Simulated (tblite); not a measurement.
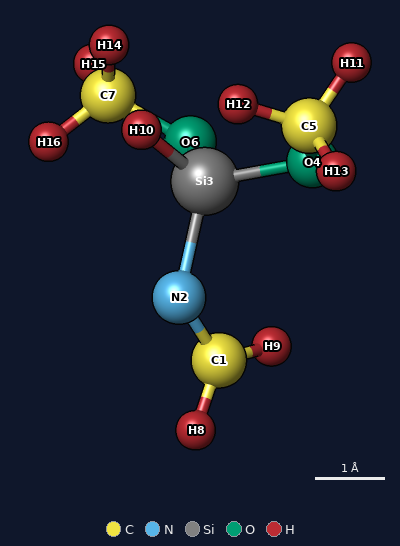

Fig. 1: The input geometry (ball-and-stick view, seen at a tilt; atoms are numbered from 1 in the order of the input).

## Geometry relaxation, with input and output: C$_{3}$H$_{9}$NO$_{2}$Si

- system: C$_{3}$H$_{9}$NO$_{2}$Si, SMILES C=N[SiH](OC)OC
- method: GFN2-xTB geometry optimisation, gas phase (tblite 0.8.0)

It belongs to a series of runs on one base structure; here: H on Si replaced by N=CH2.

Input file
```
{"job": {"kind": "relax", "xc": "GFN2-xTB", "basis": "xTB"}, "charge": 0, "multiplicity": 1}
C     -1.224500    -2.368300     0.732800
N     -0.730500    -1.293000     1.214700
Si    -0.026900    -0.019400     0.239900
O      1.403200    -0.594600    -0.502200
C      2.524100    -0.144300     0.188000
O     -1.141900     0.626700    -0.905100
C     -1.603200     1.830600    -0.391400
H     -1.622800    -3.079400     1.472300
H     -1.273100    -2.568600    -0.338700
H      0.364400     1.084700     1.138300
H      3.172900     0.334700    -0.582400
H      2.231800     0.653700     0.914900
H      3.101300    -0.939700     0.702000
H     -0.711200     2.437100    -0.121100
H     -2.289100     2.362600    -1.069400
H     -2.182200     1.686300     0.563500
```

The first line tells a small driver script what to run in tblite; the rest is the geometry in Å.

Run as:
```bash
OMP_NUM_THREADS=1 python <driver script> task.json out
```

Log
```
step      E/eV     max force
  0    -648.09462    2.374
  1    -648.34779    1.575
  2    -648.45456    1.057
  3    -648.51607    0.615
  4    -648.57415    0.637
  5    -648.61002    0.597
  6    -648.66691    0.936
  7    -648.71736    0.852
  8    -648.76309    0.487
  9    -648.80634    0.511
 10    -648.86270    0.680
 11    -648.91591    0.683
 12    -648.96196    0.497
 13    -648.99290    0.291
 14    -649.00765    0.323
 15    -649.01883    0.384
 16    -649.02985    0.290
 17    -649.03510    0.184
 18    -649.03843    0.179
 19    -649.04193    0.161
 20    -649.04546    0.175
 21    -649.04837    0.115
 22    -649.05016    0.099
 23    -649.05138    0.108
 24    -649.05270    0.108
 25    -649.05419    0.118
 26    -649.05573    0.094
 27    -649.05763    0.121
 28    -649.06047    0.174
 29    -649.06460    0.221
 30    -649.06939    0.203
 31    -649.07395    0.171
 32    -649.07741    0.172
 33    -649.08117    0.208
 34    -649.08553    0.177
 35    -649.08873    0.118
 36    -649.09095    0.120
 37    -649.09330    0.136
 38    -649.09591    0.167
 39    -649.09923    0.159
 40    -649.10193    0.114
 41    -649.10429    0.152
 42    -649.10685    0.154
 43    -649.11017    0.181
 44    -649.11393    0.156
 45    -649.11768    0.171
 46    -649.12033    0.209
 47    -649.12262    0.167
 48    -649.12585    0.115
 49    -649.12949    0.156
 50    -649.13474    0.175
 51    -649.13874    0.207
 52    -649.14291    0.209
 53    -649.15202    0.218
 54    -649.16139    0.223
 55    -649.16865    0.184
 56    -649.17241    0.116
 57    -649.17478    0.107
 58    -649.17678    0.109
 59    -649.17880    0.161
 60    -649.18094    0.127
 61    -649.18299    0.126
 62    -649.18640    0.117
 63    -649.18982    0.198
 64    -649.19749    0.258
 65    -649.20516    0.235
 66    -649.20740    0.218
 67    -649.21084    0.128
 68    -649.21226    0.102
 69    -649.21353    0.079
 70    -649.21499    0.117
 71    -649.21638    0.090
 72    -649.21780    0.086
 73    -649.21940    0.080
 74    -649.22098    0.069
 75    -649.22206    0.075
 76    -649.22260    0.073
 77    -649.22294    0.042
 78    -649.22316    0.033
 79    -649.22342    0.037
 80    -649.22367    0.053
 81    -649.22402    0.039
 82    -649.22440    0.042
 83    -649.22477    0.045
 84    -649.22507    0.042
 85    -649.22539    0.045
 86    -649.22566    0.046
 87    -649.22588    0.042
 88    -649.22608    0.038
 89    -649.22638    0.046
 90    -649.22690    0.053
 91    -649.22772    0.073
 92    -649.22883    0.079
 93    -649.23007    0.091
 94    -649.23136    0.095
 95    -649.23275    0.092
 96    -649.23421    0.087
 97    -649.23555    0.095
 98    -649.23668    0.095
 99    -649.23778    0.074
100    -649.23842    0.136
101    -649.23979    0.092
102    -649.24064    0.059
103    -649.24167    0.056
104    -649.24220    0.071
105    -649.24340    0.104
106    -649.24449    0.100
107    -649.24598    0.093
108    -649.24711    0.085
109    -649.24812    0.095
110    -649.24899    0.072
111    -649.24985    0.152
112    -649.25065    0.061
113    -649.25116    0.051
114    -649.25156    0.054
115    -649.25213    0.054
116    -649.25294    0.060
117    -649.25364    0.061
118    -649.25403    0.073
119    -649.25433    0.039
120    -649.25457    0.034
121    -649.25474    0.023
122    -649.25483    0.017
123    -649.25486    0.011
124    -649.25488    0.009
```

Trajectory as extended XYZ (Å, eV, eV/Å), 7 of the 125 frames kept, from step=0 to step=124
```
16
Properties=species:S:1:pos:R:3:forces:R:3 step=0 energy=-648.09462
C    -1.2245   -2.3683    0.7328    0.4270   1.2080   1.0270
N    -0.7305   -1.2930    1.2147   -0.4370  -0.8960  -1.0400
Si   -0.0269   -0.0194    0.2399   -0.0130  -0.6500  -1.6570
O     1.4032   -0.5946   -0.5022   -1.8940   0.6600   1.2700
C     2.5241   -0.1443    0.1880    1.1790   1.0130  -0.2690
O    -1.1419    0.6267   -0.9051    1.3010  -0.9260   1.3760
C    -1.6032    1.8306   -0.3914   -0.5220   1.0420   0.9400
H    -1.6228   -3.0794    1.4723    0.1360   0.1160  -0.5490
H    -1.2731   -2.5686   -0.3387   -0.1260  -0.2470   0.2620
H     0.3644    1.0847    1.1383   -0.2640  -0.4310  -0.0740
H     3.1729    0.3347   -0.5824   -0.0460  -0.3180   0.5330
H     2.2318    0.6537    0.9149    0.8260  -0.7560  -0.3380
H     3.1013   -0.9397    0.7020   -0.5780   0.2490  -0.3210
H    -0.7112    2.4371   -0.1211   -0.9110   0.3180  -0.3580
H    -2.2891    2.3626   -1.0694    0.5330  -0.3590  -0.1260
H    -2.1822    1.6863    0.5635    0.3890  -0.0220  -0.6760
16
Properties=species:S:1:pos:R:3:forces:R:3 step=21 energy=-649.04837
C    -1.2776   -2.4563    0.7213   -0.0130   0.0110  -0.0100
N    -0.7415   -1.3866    1.0617    0.0190   0.0420   0.0360
Si    0.0021    0.0412    0.4358   -0.0310   0.0250   0.1010
O     1.3926   -0.2554   -0.3403   -0.0400   0.0270   0.0510
C     2.7029   -0.1238    0.1189    0.0030   0.0000  -0.0240
O    -0.9238    0.8192   -0.6485   -0.0130   0.0020   0.0040
C    -1.7090    1.9561   -0.4418    0.0040   0.0030  -0.0310
H    -1.6675   -3.1147    1.5017    0.0250  -0.0050  -0.0590
H    -1.4073   -2.8166   -0.3065    0.0350   0.0790   0.0340
H     0.2106    0.8345    1.6546    0.0020  -0.0670  -0.0940
H     3.3188    0.1955   -0.7225    0.0650  -0.0060  -0.0130
H     2.7781    0.6164    0.9194    0.0000  -0.0410  -0.0210
H     3.0728   -1.0825    0.4923   -0.0320  -0.0160   0.0010
H    -1.0766    2.8302   -0.2618   -0.0480  -0.0120   0.0480
H    -2.3040    2.1367   -1.3387    0.0180  -0.0820  -0.0120
H    -2.3781    1.8148    0.4105    0.0050   0.0400  -0.0100
16
Properties=species:S:1:pos:R:3:forces:R:3 step=41 energy=-649.10429
C    -1.1700   -2.3162    0.6866   -0.0310   0.0430   0.0110
N    -0.6343   -1.3377    1.2475   -0.0300   0.0060  -0.0110
Si    0.0275    0.1416    0.6099    0.0460   0.0040  -0.0920
O     1.3634   -0.0585   -0.2797    0.1260   0.0090  -0.0840
C     2.6903   -0.2273    0.1047    0.0050   0.0100   0.0350
O    -0.9437    0.7932   -0.5090   -0.0790   0.0630   0.0390
C    -1.8041    1.8888   -0.4734    0.0130   0.0090  -0.0220
H    -1.5738   -3.1226    1.2976    0.0670  -0.0240   0.0170
H    -1.2879   -2.4369   -0.3948   -0.0170   0.0020   0.0090
H     0.2902    0.9325    1.8058   -0.0960   0.0220   0.0130
H     3.3191   -0.0009   -0.7602   -0.0120  -0.0750   0.0380
H     2.9440    0.4606    0.9155    0.0470  -0.0700   0.0200
H     2.8771   -1.2544    0.4381   -0.0300   0.0770  -0.0280
H    -1.2489    2.8189   -0.3166   -0.0180  -0.0440   0.0330
H    -2.3104    1.9451   -1.4409   -0.0160  -0.0280   0.0830
H    -2.5461    1.7825    0.3249    0.0290  -0.0040  -0.0610
16
Properties=species:S:1:pos:R:3:forces:R:3 step=62 energy=-649.18640
C    -1.0202   -2.2213    0.6595   -0.0070  -0.0340   0.0050
N    -0.3427   -1.2961    1.1507    0.0520   0.1010  -0.0300
Si    0.0642    0.2795    0.5264    0.0450  -0.0490   0.0830
O     1.4952    0.3042   -0.2315   -0.0250  -0.0410   0.0190
C     2.6750   -0.3348    0.1590   -0.0900   0.0480  -0.0300
O    -0.9681    0.8009   -0.6108    0.0720   0.0720   0.0220
C    -1.8797    1.8502   -0.4755    0.0010  -0.0630  -0.0080
H    -1.2098   -3.1126    1.2548    0.0500  -0.0430  -0.0200
H    -1.4536   -2.2098   -0.3438   -0.0800  -0.0150  -0.0090
H     0.0466    1.0829    1.7471    0.0440   0.0000  -0.0220
H     3.3586   -0.3202   -0.6915   -0.0030   0.0080   0.0220
H     3.1324    0.1907    1.0021   -0.0320  -0.0400  -0.0260
H     2.4785   -1.3684    0.4493    0.0130   0.0000   0.0380
H    -1.3593    2.7874   -0.2605   -0.1030  -0.0270  -0.0360
H    -2.4359    1.9357   -1.4081    0.0480   0.0480  -0.0760
H    -2.5888    1.6405    0.3288    0.0150   0.0360   0.0690
16
Properties=species:S:1:pos:R:3:forces:R:3 step=83 energy=-649.22477
C    -0.9698   -2.1937    0.6466    0.0170   0.0160  -0.0200
N    -0.2393   -1.2732    1.0621   -0.0080  -0.0130  -0.0100
Si    0.0898    0.3523    0.5476    0.0160   0.0170  -0.0130
O     1.5279    0.3460   -0.1908    0.0010   0.0230  -0.0220
C     2.6443   -0.3990    0.1859   -0.0090   0.0070  -0.0170
O    -0.8349    0.9897   -0.6189   -0.0080   0.0090   0.0170
C    -1.9162    1.8610   -0.5041    0.0040  -0.0110  -0.0040
H    -0.9141   -3.1713    1.1227   -0.0260  -0.0070   0.0250
H    -1.6803   -2.1072   -0.1821   -0.0200   0.0120   0.0000
H     0.0692    1.0907    1.8062    0.0080  -0.0070   0.0020
H     3.3286   -0.4348   -0.6620    0.0140   0.0150  -0.0250
H     3.1471    0.0717    1.0336   -0.0100  -0.0060   0.0220
H     2.3590   -1.4141    0.4640    0.0090  -0.0190   0.0400
H    -1.5685    2.8740   -0.2861   -0.0090  -0.0040   0.0140
H    -2.4475    1.8666   -1.4573   -0.0010  -0.0120   0.0060
H    -2.6028    1.5503    0.2885    0.0220  -0.0170  -0.0150
16
Properties=species:S:1:pos:R:3:forces:R:3 step=103 energy=-649.24167
C    -1.1046   -2.0792    0.6313   -0.0160   0.0410  -0.0200
N    -0.2483   -1.2520    1.0033   -0.0340   0.0080  -0.0300
Si    0.1792    0.3522    0.4803   -0.0090  -0.0060   0.0490
O     1.5898    0.2723   -0.3046   -0.0270  -0.0020   0.0110
C     2.7136   -0.3840    0.1968    0.0070  -0.0150   0.0220
O    -0.7432    1.0586   -0.6467    0.0150   0.0050  -0.0120
C    -1.9387    1.7530   -0.4747    0.0360   0.0100   0.0180
H    -1.1349   -3.0622    1.0986   -0.0010   0.0050   0.0080
H    -1.8566   -1.8996   -0.1476    0.0290   0.0000   0.0350
H     0.2679    1.0773    1.7464   -0.0430  -0.0040  -0.0140
H     3.4688   -0.4173   -0.5891   -0.0220   0.0050  -0.0040
H     3.1120    0.1522    1.0612    0.0240   0.0150  -0.0140
H     2.4659   -1.3990    0.5141    0.0030   0.0010  -0.0370
H    -1.7360    2.7808   -0.1598   -0.0110  -0.0170  -0.0180
H    -2.4633    1.7697   -1.4322    0.0190  -0.0030   0.0250
H    -2.5792    1.2861    0.2787    0.0300  -0.0440  -0.0180
16
Properties=species:S:1:pos:R:3:forces:R:3 step=124 energy=-649.25488
C    -1.2125   -1.9637    0.6139   -0.0030   0.0050   0.0020
N    -0.2856   -1.2163    0.9842   -0.0020   0.0030   0.0010
Si    0.2298    0.3759    0.5100    0.0000   0.0020   0.0000
O     1.6362    0.2852   -0.2729   -0.0040  -0.0010  -0.0020
C     2.7726   -0.3768    0.1859    0.0020  -0.0010  -0.0020
O    -0.6361    1.1584   -0.6130    0.0050  -0.0020  -0.0020
C    -1.9323    1.6442   -0.4661   -0.0010  -0.0030   0.0030
H    -1.3165   -2.9491    1.0650    0.0050  -0.0030   0.0010
H    -1.9586   -1.7093   -0.1477   -0.0050  -0.0040  -0.0060
H     0.2981    1.0638    1.7970    0.0030   0.0030   0.0050
H     3.5003   -0.3971   -0.6258    0.0050   0.0020  -0.0060
H     3.2018    0.1487    1.0421   -0.0010   0.0000   0.0030
H     2.5370   -1.3982    0.4897   -0.0060   0.0000   0.0030
H    -1.9092    2.6719   -0.0941    0.0030  -0.0010   0.0030
H    -2.4165    1.6320   -1.4442    0.0010   0.0010   0.0000
H    -2.5160    1.0394    0.2321   -0.0030  -0.0010  -0.0040
```

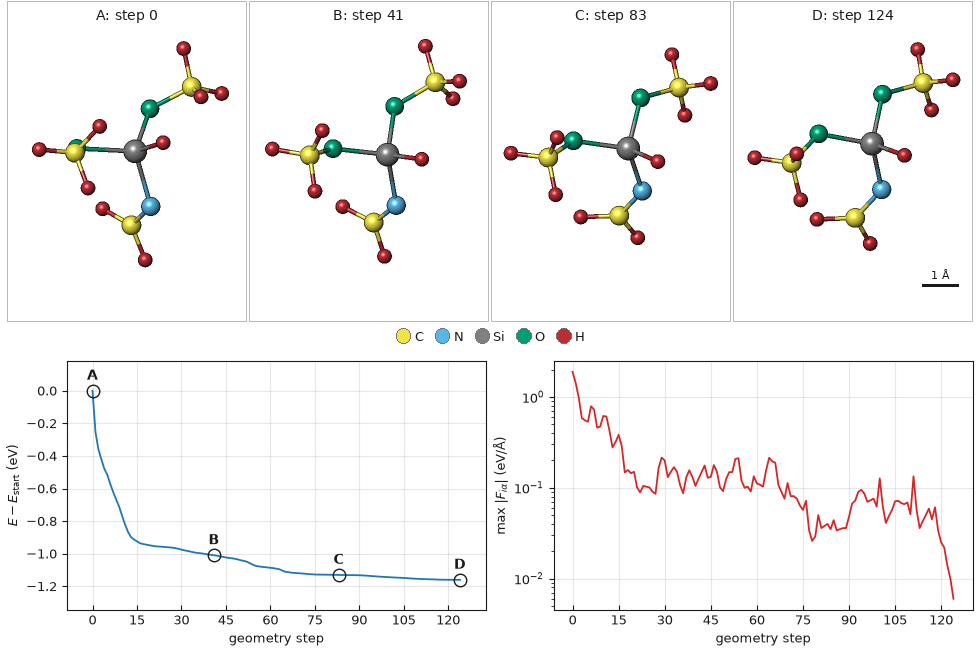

Fig. 2: Frames of the relaxation (ball-and-stick view, seen at a tilt) above the curves, on which the letters mark them (steps are counted from 0).

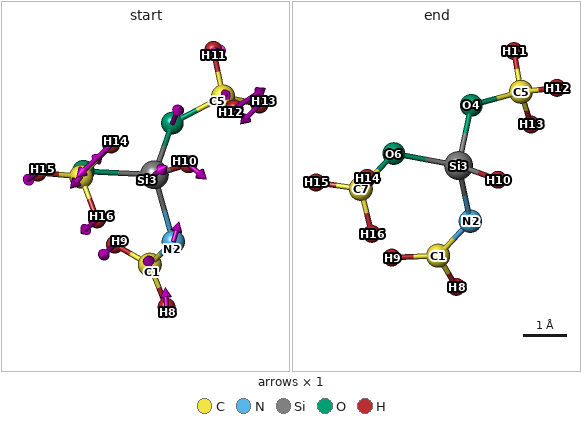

Fig. 3: Before (left) and after (right) the relaxation, at one scale (ball-and-stick view, seen at a tilt). The pink arrows give the displacements, at true length. The atom that moves furthest after the best rigid fit is H14 (1.23 Å). Largest moves by element: H 1.23 Å, O 0.92 Å, Si 0.54 Å, N 0.51 Å, C 0.42 Å. Among the contacts that change: Si3–O6 1.724 → 1.620 Å, Si3–O4 1.711 → 1.612 Å, C7–H16 1.126 → 1.093 Å, C1–N2 1.278 → 1.247 Å. Among the angles that change: Si3–O6–C7 107.1° → 126.4°, Si3–O4–C5 110.5° → 125.3°, O4–Si3–O6 112.2° → 99.0°. The energy falls by 1.160 eV in 124 geometry steps. Largest force component: 1.9 eV/Å at the start, 0.006 eV/Å at the end. (Atoms are counted from 1 in the order of the input.)

Summary

| quantity | value |
| --- | --- |
| outcome | converged |
| total energy | −649.2549 eV |
| hardware | 1 CPU thread, shared host |
| wall time | 0.83 s |
| peak memory | 0.18 GiB |

Hardware used: one thread of Arm Neoverse V1. The machine was shared with other jobs.
